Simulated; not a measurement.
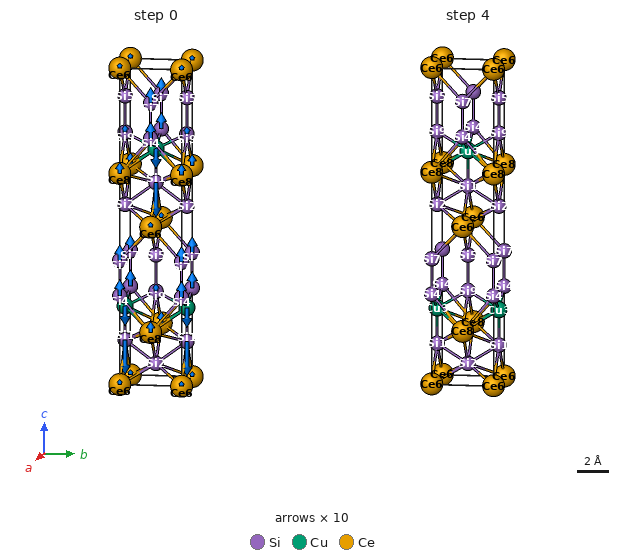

The structure of crystalline Ce2CuSi6 (a generated structure, set up in Amm2) before (left) and after (right) a relaxation, at one scale. The blue arrows give the displacements, 10 times their true length.

A ball-and-stick model of the conventional cell (2 times the calculation's cell), seen slightly off an axis. Lengths and directions refer to the drawn axes.

The start is a swapped structure.

These are results of DFT, PAW plane waves, PBE, not measurements. Set-up: plane-wave cutoff 420 eV; k-point mesh 5 × 5 × 5; occupations fermi dirac; smearing width 0.1 eV; no spin polarisation; atoms relaxed in a fixed cell; force threshold 0.03 eV/Å; at most 80 steps.

Summarise the run.

Answer. After 3 accepted moves (4 points after the start) the energy has fallen by 50.7 meV per atom. The largest force component goes from 2.1 to 0.027 eV/Å. 1 step only repeated the SCF at the same geometry. The largest move is that of Si1, 0.23 Å along −c. By element the largest moves are Si 0.23 Å, Cu 0.14 Å, Ce 0.08 Å. The cell stays as it was. Among the contacts that change: Si1–Ce6 3.306 → 3.094 Å, Si1–Si2 2.549 → 2.417 Å, Cu3–Si4 2.217 → 2.339 Å, Si1–Ce8 2.983 → 3.087 Å. Bond angles that change, for instance: Cu3–Si4–Cu3 127.2° → 116.2°, Cu3–Si9–Cu3 126.8° → 118.7°, Cu3–Si4–Si7 116.4° → 121.9°. The space group stays Amm2 (No. 38). The run took roughly 100 core-seconds on a shared host.

Limits of the set-up: 4f states are treated without a Hubbard U.
